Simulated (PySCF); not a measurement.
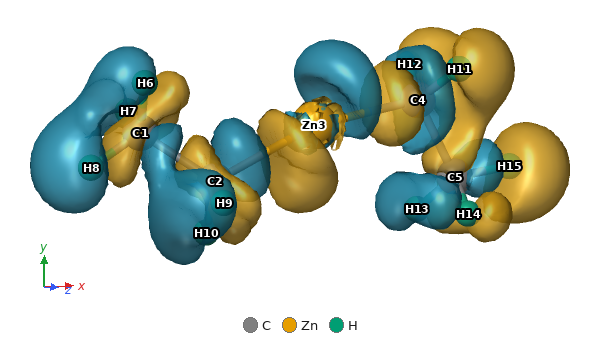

Figure 1: C$_{4}$H$_{10}$Zn, SMILES `CC[Zn]CC`. Change of the electron density in a uniform field of 0.26 V/Å, surfaces at ±0.002 e/Å³ (yellow: gain, teal: loss).

PySCF calculation, PBE0/def2-SVPD, gas phase; geometry: GFN2-xTB. No frequency check shows the geometry to be a minimum. GFN2-xTB bond lengths at metals and heavier atoms can be off by up to 0.1 Å and shapes distorted, which carries into these values.

Cartesian coordinates (Å):

```
C1      -3.0070    0.1279   -0.3488
C2      -1.8425   -0.7053    0.1879
Zn3      0.0159    0.2217    0.1451
C4       2.0375    0.6114   -0.0933
C5       2.7666   -0.7288   -0.2020
H6      -3.1719    1.0149    0.2601
H7      -2.8281    0.4477   -1.3741
H8      -3.9297   -0.4575   -0.3403
H9      -2.0881   -1.0281    1.2013
H10     -1.7654   -1.6165   -0.4112
H11      2.4646    1.1764    0.7353
H12      2.2338    1.1910   -0.9962
H13      2.3975   -1.3155   -1.0435
H14      2.6449   -1.3208    0.7050
H15      3.8373   -0.5731   -0.3535
```

### Along which Cartesian direction does the field point?

Along −x: electrons gather on the +x side, against the field.

### How large is the response?

The induced dipole is 1.39 D (along the field); α along this axis, from the fields in both directions, is 109 bohr³ (16.2 Å³).

### Which atoms gain and lose the most charge?

Electrons gather most on H15 (Hirshfeld charge changes by −0.014 e) and leave H8 most (+0.013 e); 0.102 electrons are displaced in all.

Cost: the PySCF run behind this (15 atoms in its input) took 70 s of wall time on one thread of Intel Xeon Platinum 8259CL (Skylake/Cascade Lake). The host was shared, so the time is rough.
